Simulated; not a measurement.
# The alpha-Ga2Se3 ferroelectric layer monolayer under a gate

Aim: charge, voltage and capacitance of the alpha-Ga2Se3 ferroelectric layer monolayer in a field-effect set-up.

Program: an electronic-structure code. Level of theory: plane-wave DFT, LDA, built-in PAW. Results are calculated unless marked as measured.

### Step 1. Set-up

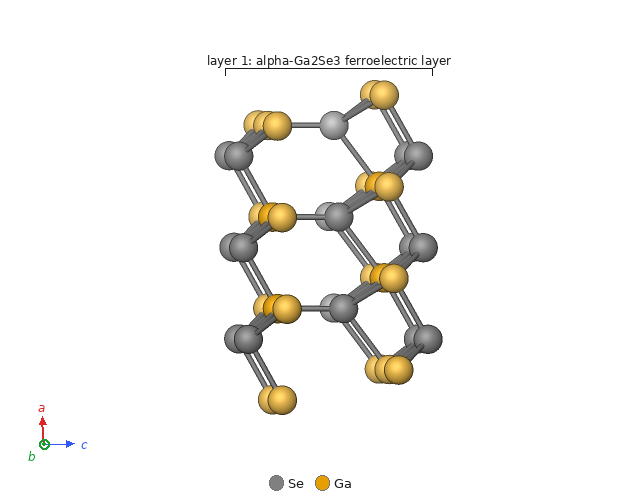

Start, viewed from the side, with the c axis across the page; selenium grey, gallium orange. 2×1×1 cells are drawn. Some periodic images of atoms are drawn too.

The cell holds 5 atoms: 3 Se and 2 Ga. Cell: a = 3.840 Å, b = 3.840 Å, c = 44.170 Å, α = 90.0°, β = 90.0°, γ = 120.0°. Vacuum lies along c.

### Step 2. Relaxation

The starting cell is a guess, so the in-plane lattice and the atoms are relaxed first, with the slab cut off from its images along the normal.

The input, input.yaml:

```yaml
crystal:
  lattice:
    - [3.84, 0.0, 0.0]
    - [-1.92, 3.3255375505, 0.0]
    - [0.0, 0.0, 44.1701484463]
  atoms:
    - { symbol: Se, position: [0.0, 0.0, 0.425626824] }
    - { symbol: Ga, position: [0.3333333333, 0.6666666667, 0.4536891258] }
    - { symbol: Se, position: [0.3333333333, 0.6666666667, 0.5084772595] }
    - { symbol: Ga, position: [0.6666666667, 0.3333333333, 0.5460735201] }
    - { symbol: Se, position: [0.0, 0.0, 0.574373176] }
  periodic: [true, true, false]
kpoints:
  mp_grid: { grid: [12, 12, 1] }
hamiltonian:
  xc: lda
scf:
  occupations: { method: fermi_dirac, width: 0.05 }
  convergence: { dr2_threshold: 1.0e-09 }
relax:
  f_tol: 0.004
  max_steps: 90
  cell: {}
output:
  write_potential: true
  write_density: true
  volumetric_format: npy
```

Started as:

```console
> dft run input.yaml --threads 4 --pin off --max-ram 12288MiB --backend cpu --events-out ev --progress --plain --runs-dir out
```

Numbers of over 12 decimals in the logs are rounded to 6 here.

The log of the run:

```text
Warning: relax.cell: scf.convergence.dr2_threshold = 1e-9 eV is looser than the 1.82103044212e-10 eV advised for a relaxation that steers and ends on the stress (1e-10 eV for each atom of the cell: 5, times the square of relax.cell.stress_2d_tol = 0.05 N/m over 16.6 Å (the atoms' height at the walk's start and 5 Å past either face), 3.017e-2 GPa, over a crystal's default 0.05). What an SCF threshold leaves in a stress goes as its square root, and in the free energy as the threshold itself, and one threshold admits the most on a small cell: [figures from the program's tests cut] Set scf.convergence.dr2_threshold to 1.82103044212e-10 eV or tighter. [rest of the remark cut]
Engine: dft, aarch64-unknown-linux-gnu
Pseudopotentials: kind: paw
Pseudopotential: Se, paw, valence charge 16, recommended cutoff 420 eV (normal), Se.paw
Pseudopotential: Ga, paw, valence charge 13, recommended cutoff 420 eV (normal), Ga.paw
Functional definition: SPW92
  exchange = slater_x
  correlation = pw_c
Crystal: 5 atoms, lattice volume = 564.056 Å³
Basis set: ecut = 420 eV, 10983 PW (Γ)
Bands: 45, of which v1, the nominal top of the filled ones, is band 37 counted from 1 (36 counted from 0)
Symmetry: 6 space group operations
Space group: P3m1 (ITA 156), of the structure as read, at distance tolerance 8.3e-5 Å
k-points: 19 of 144 (time reversal used)
Non-local potential: Se, projectors of the file, l = 0: 2, l = 1: 2, l = 2: 3, l = 3: 1
Non-local potential: Ga, projectors of the file, l = 0: 2, l = 1: 2, l = 2: 3, l = 3: 1
PAW form: soft (Blöchl's): semilocal exchange-correlation on the pseudo side does not see the compensation charge
PAW frozen core: Se, regenerated for the run's functional, and the local potential with it (the file was generated under x = pbe(κ = 0.804, μ = 0.219515), c = pbe(β = 0.066725))
PAW frozen core: Ga, regenerated for the run's functional, and the local potential with it (the file was generated under x = pbe(κ = 0.804, μ = 0.219515), c = pbe(β = 0.066725))
PAW one-centre angular grid: Se, 590 points (default); XC on 64 Gauss nodes
PAW one-centre angular grid: Ga, 590 points (default); XC on 64 Gauss nodes
Initial density: superposition of atomic densities (neutral atoms: chi_scale 0, normalization atom), corrected by the library's trained network
Initial wavefunctions: pseudopotential atomic-orbital guess
Functional: x = slater, c = lda
SCF iter   1: F=—  HF=-23565.776521 eV  |F-HF|=—  |Δ(HF+E_count)|=         —  Δρ=2.61e-3  dr2=1.96e-1  ethr=1.77e-3  ⟨swp⟩=11.7  Hψ=4175  notcnv=0  defer=21
preconditioner: auto → Resta (q_TF=auto, 1.945 Å⁻¹)  ε∞=1.5  [insulator: Δε(μ)=0.945 eV  Ē_g=14.071 eV  σ=0.050 eV  W_gap=1.00  n_scr=68 (ndim 8)  ℏωp=10.4 eV  f_vac=0.770  D(μ)=0.00/eV (n_scr^D=0)  ε∞_Penn≈1.5  vacuum switching on, ρ_ref=1.4e-2 e/Å³]
SCF iter   2: F=—  HF=-23565.870251 eV  |F-HF|=—  |Δ(HF+E_count)|=   9.37e-2  Δρ=3.86e-3  dr2=1.68e0  ethr=2.65e-4  ⟨swp⟩=4.6  Hψ=1781  notcnv=0  defer=46  recentre
preconditioner: auto → LDOS  [insulator: Δε(μ)=0.217 eV  Ē_g=13.858 eV  σ=0.050 eV  W_gap=0.66  n_scr=68 (ndim 8)  ℏωp=10.4 eV  f_vac=0.770  D(μ)=0.15/eV (n_scr^D=2)  ε∞_Penn≈1.6  β→1.0]
SCF iter   3: F=—  HF=-23565.754466 eV  |F-HF|=—  |Δ(HF+E_count)|=   1.16e-1  Δρ=1.76e-3  dr2=5.70e-2  ethr=2.65e-4  ⟨swp⟩=4.2  Hψ=1453  notcnv=0  defer=43
SCF iter   4: F=—  HF=-23565.751507 eV  |F-HF|=—  |Δ(HF+E_count)|=   2.96e-3  Δρ=6.89e-4  dr2=1.58e-2  ethr=7.70e-5  ⟨swp⟩=3.2  Hψ=1395  notcnv=0  defer=42
SCF iter   5: F=—  HF=-23565.748761 eV  |F-HF|=—  |Δ(HF+E_count)|=   2.75e-3  Δρ=2.48e-4  dr2=3.20e-4  ethr=2.13e-5  ⟨swp⟩=2.6  Hψ=1150  notcnv=0  defer=42
SCF iter   6: F=—  HF=-23565.748583 eV  |F-HF|=—  |Δ(HF+E_count)|=   1.78e-4  Δρ=9.74e-5  dr2=9.77e-5  ethr=4.32e-7  ⟨swp⟩=3.0  Hψ=1768  notcnv=0  defer=42
SCF iter   7: F=—  HF=-23565.748577 eV  |F-HF|=—  |Δ(HF+E_count)|=   6.25e-6  Δρ=2.69e-5  dr2=9.02e-6  ethr=1.32e-7  ⟨swp⟩=2.6  Hψ=1507  notcnv=0  defer=42
SCF iter   8: F=—  HF=-23565.748577 eV  |F-HF|=—  |Δ(HF+E_count)|=   9.26e-8  Δρ=1.76e-5  dr2=1.82e-6  ethr=1.22e-8  ⟨swp⟩=3.6  Hψ=1818  notcnv=0  defer=42
SCF iter   9: F=—  HF=-23565.748559 eV  |F-HF|=—  |Δ(HF+E_count)|=   1.84e-5  Δρ=5.29e-6  dr2=1.17e-7  ethr=2.45e-9  ⟨swp⟩=2.3  Hψ=1331  notcnv=0  defer=42
SCF iter  10: F=—  HF=-23565.748559 eV  |F-HF|=—  |Δ(HF+E_count)|=   1.35e-7  Δρ=2.38e-6  dr2=1.63e-8  ethr=1.58e-10  ⟨swp⟩=3.0  Hψ=1358  notcnv=0  defer=42
SCF iter  11: F=-23565.748559 eV  HF=-23565.748559 eV  |F-HF|=1.24e-10  |Δ(HF+E_count)|=   1.68e-8  Δρ=3.54e-7  dr2=4.25e-10  ethr=1.35e-12  ⟨swp⟩=9.0  Hψ=6450  notcnv=0
SCF 1 converged in 11 iterations: F = -23565.748559 eV  dr2 = 4.25e-10
  greatest PAW one-centre occupation: 1.000 electrons in one spin orbital (limit 2), on the Se atom at site 4 (counted from 0), in its partial waves of l = 2
relax step   1: F+E_penalty+E_count = -23565.74855904 eV  Δ(F+E_penalty+E_count) = +0.000e0 eV  max|allowed force component| = 1.118e0 eV/Å  Δτ_max = 0.0000 Å  P = -5.070 N/m  Ω = 564.056 Å³  fix = [c, alpha, beta]  reactions: c -0.000 N/m  (11 SCF iters, accepted)
Crystal: 5 atoms, lattice volume = 552.253 Å³
Basis set: ecut = 420 eV, 10791 PW (Γ)
Initial density: handed on by an earlier stage of this run
Initial wavefunctions: those handed on with the density
iter 1 solved again at ethr=2.15e-4 eV; its pass at ethr=3.10e-3 eV (dr2=1.59e-1 eV) is discarded
SCF iter   1: F=—  HF=-23566.016027 eV  |F-HF|=—  |Δ(HF+E_count)|=         —  Δρ=4.59e-3  dr2=1.59e-1  ethr=2.15e-4  ⟨swp⟩=3.8  Hψ=4812  notcnv=0
preconditioner: auto → Resta (q_TF=auto, 1.952 Å⁻¹)  ε∞=1.5  [insulator: Δε(μ)=0.947 eV  Ē_g=14.382 eV  σ=0.050 eV  W_gap=1.00  n_scr=56 (ndim 8)  ℏωp=10.5 eV  f_vac=0.777  D(μ)=0.00/eV (n_scr^D=0)  ε∞_Penn≈1.5  vacuum switching on, ρ_ref=1.5e-2 e/Å³]
SCF iter   2: F=—  HF=-23566.073726 eV  |F-HF|=—  |Δ(HF+E_count)|=   5.77e-2  Δρ=3.45e-3  dr2=1.08e0  ethr=2.15e-4  ⟨swp⟩=5.2  Hψ=2425  notcnv=0  defer=50  recentre
preconditioner: auto → LDOS  [insulator: Δε(μ)=0.242 eV  Ē_g=14.149 eV  σ=0.050 eV  W_gap=0.73  n_scr=56 (ndim 8)  ℏωp=10.5 eV  f_vac=0.777  D(μ)=0.12/eV (n_scr^D=2)  ε∞_Penn≈1.5  β→1.0]
SCF iter   3: F=—  HF=-23566.002396 eV  |F-HF|=—  |Δ(HF+E_count)|=   7.13e-2  Δρ=3.29e-3  dr2=7.57e-2  ethr=2.15e-4  ⟨swp⟩=5.3  Hψ=1729  notcnv=0  defer=52
SCF iter   4: F=—  HF=-23565.994003 eV  |F-HF|=—  |Δ(HF+E_count)|=   8.39e-3  Δρ=1.29e-3  dr2=1.15e-2  ethr=1.02e-4  ⟨swp⟩=3.0  Hψ=1196  notcnv=0  defer=55
[...]
SCF iter   8: F=—  HF=-23566.031719 eV  |F-HF|=—  |Δ(HF+E_count)|=   1.11e-7  Δρ=2.39e-6  dr2=3.05e-8  ethr=4.78e-10  ⟨swp⟩=2.8  Hψ=1553  notcnv=0  defer=3
SCF iter   9: F=—  HF=-23566.031719 eV  |F-HF|=—  |Δ(HF+E_count)|=   6.50e-9  Δρ=1.03e-6  dr2=5.76e-9  ethr=4.12e-11  ⟨swp⟩=3.0  Hψ=1736  notcnv=0  defer=3
SCF iter  10: F=-23566.031719 eV  HF=-23566.031719 eV  |F-HF|=2.40e-10  |Δ(HF+E_count)|=  5.93e-10  Δρ=3.06e-7  dr2=3.47e-10  ethr=1.35e-12  ⟨swp⟩=8.3  Hψ=6638  notcnv=0
SCF 3 converged in 10 iterations: F = -23566.031719 eV  dr2 = 3.47e-10
relax step   3: F+E_penalty+E_count = -23566.03171922 eV  Δ(F+E_penalty+E_count) = -3.972e-2 eV  max|allowed force component| = 2.371e-1 eV/Å  Δτ_max = 0.0317 Å  P = -0.179 N/m  Ω = 535.817 Å³  energy of the carried Pulay correction = +1.122e-3 eV  fix = [c, alpha, beta]  reactions: c -0.000 N/m  (10 SCF iters, accepted)
[...]
relax step   4: F+E_penalty+E_count = -23566.03551392 eV  Δ(F+E_penalty+E_count) = -3.795e-3 eV  max|allowed force component| = 2.782e-2 eV/Å  Δτ_max = 0.0215 Å  P = +0.049 N/m  Ω = 532.583 Å³  energy of the carried Pulay correction = +1.255e-3 eV  fix = [c, alpha, beta]  reactions: c +0.000 N/m  (9 SCF iters, accepted)
[...]
relax step   5: F+E_penalty+E_count = -23566.03563663 eV  Δ(F+E_penalty+E_count) = -1.227e-4 eV  max|allowed force component| = 9.847e-3 eV/Å  Δτ_max = 0.0064 Å  P = -0.008 N/m  Ω = 532.646 Å³  energy of the carried Pulay correction = +1.252e-3 eV  fix = [c, alpha, beta]  reactions: c -0.000 N/m  (8 SCF iters, accepted)
[...]
relax step   6: F+E_penalty+E_count = -23566.03564823 eV  Δ(F+E_penalty+E_count) = -1.160e-5 eV  max|allowed force component| = 4.237e-4 eV/Å  Δτ_max = 0.0017 Å  P = -0.001 N/m  Ω = 532.717 Å³  energy of the carried Pulay correction = +1.249e-3 eV  fix = [c, alpha, beta]  reactions: c -0.000 N/m  (7 SCF iters, accepted)
Initial wavefunctions: pseudopotential atomic-orbital guess (no wavefunctions were taken with the density)
iter 1 solved again at ethr=3.80e-7 eV; its pass at ethr=3.10e-3 eV (dr2=2.81e-4 eV) is discarded
SCF iter   1: F=—  HF=-23566.034338 eV  |F-HF|=—  |Δ(HF+E_count)|=         —  Δρ=2.75e-5  dr2=9.15e-7  ethr=3.80e-7  ⟨swp⟩=5.0  Hψ=7737  notcnv=0
preconditioner: auto → Resta (q_TF=auto, 1.963 Å⁻¹)  ε∞=1.5  [insulator: Δε(μ)=1.009 eV  Ē_g=14.439 eV  σ=0.050 eV  W_gap=1.00  n_scr=44 (ndim 8)  ℏωp=10.7 eV  f_vac=0.775  D(μ)=0.00/eV (n_scr^D=0)  ε∞_Penn≈1.5  vacuum switching on, ρ_ref=1.5e-2 e/Å³]
SCF iter   2: F=—  HF=-23566.034319 eV  |F-HF|=—  |Δ(HF+E_count)|=   1.90e-5  Δρ=1.89e-5  dr2=6.82e-7  ethr=1.24e-9  ⟨swp⟩=3.5  Hψ=2101  notcnv=0
SCF iter   3: F=—  HF=-23566.034319 eV  |F-HF|=—  |Δ(HF+E_count)|=   1.21e-7  Δρ=4.45e-6  dr2=6.75e-7  ethr=9.21e-10  ⟨swp⟩=2.0  Hψ=1273  notcnv=0
SCF iter   4: F=—  HF=-23566.034319 eV  |F-HF|=—  |Δ(HF+E_count)|=   1.33e-7  Δρ=4.97e-6  dr2=2.58e-6  ethr=9.12e-10  ⟨swp⟩=3.3  Hψ=1343  notcnv=0  recentre
SCF iter   5: F=—  HF=-23566.034319 eV  |F-HF|=—  |Δ(HF+E_count)|=   2.07e-7  Δρ=2.03e-6  dr2=1.10e-7  ethr=9.12e-10  ⟨swp⟩=2.0  Hψ=953  notcnv=0
SCF iter   6: F=—  HF=-23566.034319 eV  |F-HF|=—  |Δ(HF+E_count)|=   1.12e-8  Δρ=5.76e-7  dr2=6.62e-9  ethr=1.49e-10  ⟨swp⟩=1.5  Hψ=991  notcnv=0
SCF iter   7: F=-23566.034319 eV  HF=-23566.034319 eV  |F-HF|=6.69e-10  |Δ(HF+E_count)|=  9.46e-11  Δρ=1.83e-7  dr2=1.90e-10  ethr=1.35e-12  ⟨swp⟩=12.3  Hψ=7126  notcnv=0
SCF 7 converged in 7 iterations: F = -23566.034319 eV  dr2 = 1.90e-10
relax step   7: F+E_penalty+E_count = -23566.03431874 eV  Δ(F+E_penalty+E_count) = +1.329e-3 eV  max|allowed force component| = 3.063e-4 eV/Å  Δτ_max = 0.0000 Å  P = -0.000 N/m  Ω = 532.717 Å³  fix = [c, alpha, beta]  reactions: c -0.000 N/m  stress off target by 1.00e-4 N/m on what of the cell is left free  SCF on the basis re-selected at this cell (its energy is not comparable with the rows above)  (7 SCF iters)
basis re-selected at this cell: Δ(F+E_penalty+E_count) = +1.329e-3 eV, ΔP = +0.001 N/m vs the last step (what re-selecting the basis moved, of the pressure what is left beyond the Pulay correction that the steps carried, after the strain that the cell walked since its last selection, with what the two solves' SCF thresholds leave and, on support functions, any second-order correction that the steps lacked; it is no measure of the basis error at this ecutwfc). The dense FFT grid was sized anew with the basis: this SCF ran on 25×25×300 points, the steps before it on 27×27×300, so part of this shift can come from that change (see relax.cell in the input reference). [rest of the remark cut]
WARN: The output density's exchange-correlation potential varies sharply where the density is thin. Do not read a vacuum level from v_tot or v_xc, or from such a field of the output density. On a cell that repeats whose density bears no net charge and no dipole along the vacuum's axis use v_es (v_loc + v_h of the components); under efield.dipole_correction with no amplitude use v_es + v_field, which holds any externa [...]
SCF converged after 7 iterations
Free energy (F): -23566.034319 eV
Harris-Foulkes:  -23566.034319 eV  (|F-HF|=6.69e-10)
Internal energy: -23566.034316 eV  (E = F + TS)
E sigma→0 (E₀):  -23566.034317 eV
Entropy (-TS):   -0.000003 eV (-0.001 meV/atom)
Fermi energy:    -5.019256 eV
--- Per-component energies (eV) ---
  E_band       = -2270.139097
  E_kinetic    = 591.596385
  E_local      = -351449.078228  (includes V_loc(G=0)·N_el)
  E_nonlocal   = -911.033781
  E_hartree    = 175052.475402
  E_xc         = -448.398795
  E_vxc        = -412.803930  (∫ρ·V_xc dr)
  E_paw        = -9310.242359  (= ΣΔE_a)
  E_vpaw       = -193.765055  (= ΣTr[D̂ρ^β])
  E_aug_tail   = -0.002053  (compensation charges beyond the density's cutoff)
  E_ewald      = 162898.540066
  E_core_change = 10.109047  (= ΣΔE_core)
  E_smearing   = -0.000003  (= −TS)
  E_closure    = 0.000000  (closes the sum)
  Σ components = -23566.034319   (vs F -23566.034319, Δ=0.00e0)
--- Forces (eV/Å), atoms counted from 1 ---
  atom   1  Se     0.00000000    -0.00000000     0.00004240
  atom   2  Ga     0.00000000     0.00000000     0.00023934
  atom   3  Se    -0.00000000     0.00000000     0.00051880
  atom   4  Ga     0.00000000    -0.00000000     0.00026152
  atom   5  Se     0.00000000     0.00000000     0.00000023
  max |Σ_I F_I| component: 1.06e-3 eV/Å
--- 2D stress c σ (N/m, compression-positive) ---
       -0.000100      -0.000000      -0.000000
       -0.000000      -0.000100       0.000000
       -0.000000       0.000000      -0.000000
  P = ½ c Tr σ = -0.0001 N/m
--- Band table (eV; the first three rows and the last of 19) ---
  k-point 0: bands = [... 33 lower, -5.9392, -5.9392, -5.7777, -5.7777, -4.5513, -3.4868, -1.9509, -1.1447, ... 4 higher]
  k-point 1: bands = [... 33 lower, -6.6264, -6.2684, -6.0296, -5.6089, -4.0583, -3.0453, -1.6525, -1.4416, ... 4 higher]
  k-point 2: bands = [... 33 lower, -6.9920, -6.7343, -6.5779, -5.5602, -3.5430, -2.8145, -1.9113, -1.0263, ... 4 higher]
  k-point 18: bands = [... 33 lower, -8.6455, -8.1936, -7.7457, -6.1670, -3.7142, -3.0536, -1.4730, -0.5846, ... 4 higher]
  the weakly bound empty levels are not read free of the cell's end (no_gap_told)
--- Relaxed structure (6 steps of the walk, 6 accepted, 1 SCFs on fresh bases) ---
  F+E_penalty+E_count = -23566.03431874 eV   max|allowed force component| = 3.063e-4 eV/Å   (the final SCF, on the basis selected at the relaxed cell)
  cell:  # Å, volume = 532.7168 Å³
    - [3.731801, 0, 0]
    - [-1.865900, 3.231834, 0]
    - [0, 0, 44.1701484463]
  atoms:
    - { symbol: Se, position: [-8.453807003139617e-18, -3.330669073907782e-17, 0.429932] }
    - { symbol: Ga, position: [0.333333, 0.666667, 0.455601] }
    - { symbol: Se, position: [0.333333, 0.666667, 0.507977] }
    - { symbol: Ga, position: [0.666667, 0.333333, 0.543397] }
    - { symbol: Se, position: [-1.9287318311677167e-17, -3.330669073907782e-17, 0.571332] }
```

The job ended after 88 s (4 threads of Arm Neoverse V1, shared host; peak memory 1 GiB; 5.7 min of CPU time).

The steps of the relaxation:

```tsv
step	energy less that of the first step (eV)	largest force component (eV/Å)	volume (Å³)
1	0.0000	1.1179	564.06
2	-0.2434	0.4465	552.25
3	-0.2832	0.2371	535.82
4	-0.2870	0.0278	532.58
5	-0.2871	0.0098	532.65
6	-0.2871	0.0004	532.72
7*	-0.2858	0.0003	532.72
```

Relaxation steps marked * repeat the geometry before them on a plane-wave basis chosen anew for their cell, so energy and pressure can jump there.

Forces are held to the 6 operations that the run works with; a distortion that breaks them can't arise in this run.

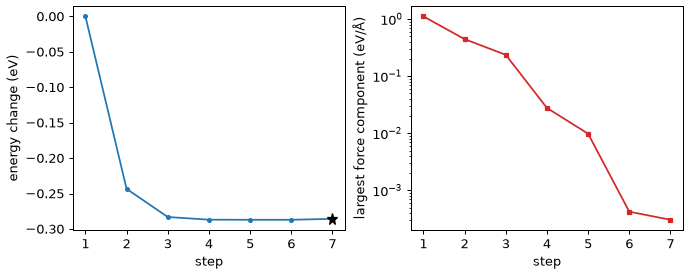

Energy and largest force along the relaxation. Stars mark steps on a basis chosen anew.

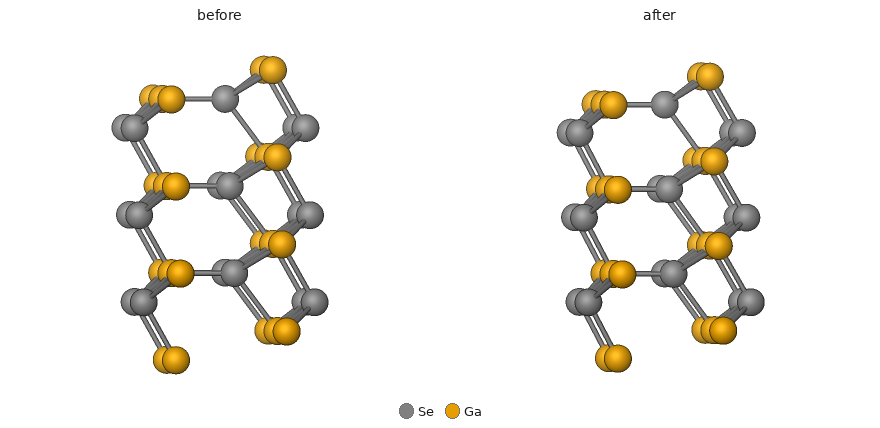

Before and after, at one scale.

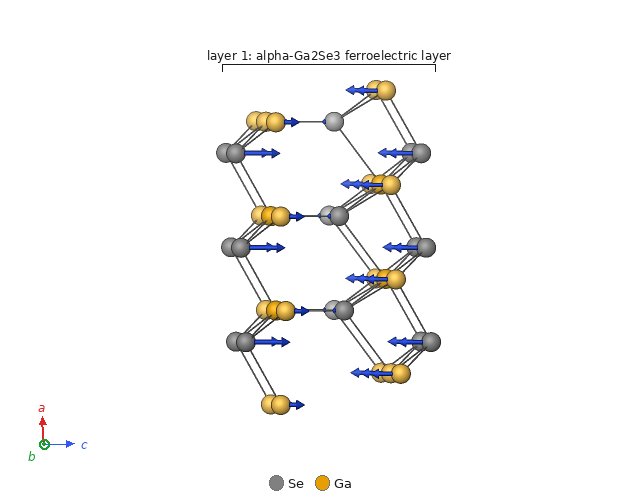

Displacements in the relaxation, exaggerated, measured against the changing cell; the longest in the cell stands for 0.19 Å. 2×1×1 cells are drawn. Some periodic images of atoms are drawn too.

```tsv
cell as run	before	after	change
a (Å)	3.840	3.732	-2.8 %
b (Å)	3.840	3.732	-2.8 %
```

The atoms that moved most (Å, along periodic axes as changes of fractional coordinates times the final cell, across vacuum about the mean position):

```tsv
atom	dx	dy	dz	length
Se1	0.000	0.000	0.190	0.190
Se5	0.000	0.000	-0.134	0.134
Ga4	0.000	0.000	-0.118	0.118
Ga2	0.000	0.000	0.084	0.084
Se3	0.000	0.000	-0.022	0.022
```

Final coordinates:

```xyz
5
Lattice="3.7318 0.0000 0.0000 -1.8659 3.2318 0.0000 0.0000 0.0000 44.1701" Properties=species:S:1:pos:R:3
Se    0.0000    0.0000   18.9902
Ga    0.0000    2.1546   20.1240
Se    0.0000    2.1546   22.4374
Ga    1.8659    1.0773   24.0019
Se    0.0000    0.0000   25.2358
```

The lattice constant a goes from 3.840 to 3.732 Å.

[end of part 1 of 3]

[Logs are printed without paths, hosts, clocks, repeated set-up lines and the standing remarks that a program may print on its own settings, such as how far it seeks lower states.]

[Hosts, paths, dates, database ids (printed as entryN), source tags and the programs' standing remarks are cut or masked in the printed files.]

[Maps of the electrostatic potential energy from the program leave out the sawtooth potential of an applied field or a dipole correction, so their vacuum need not be flat; planar profiles and work functions include it.]
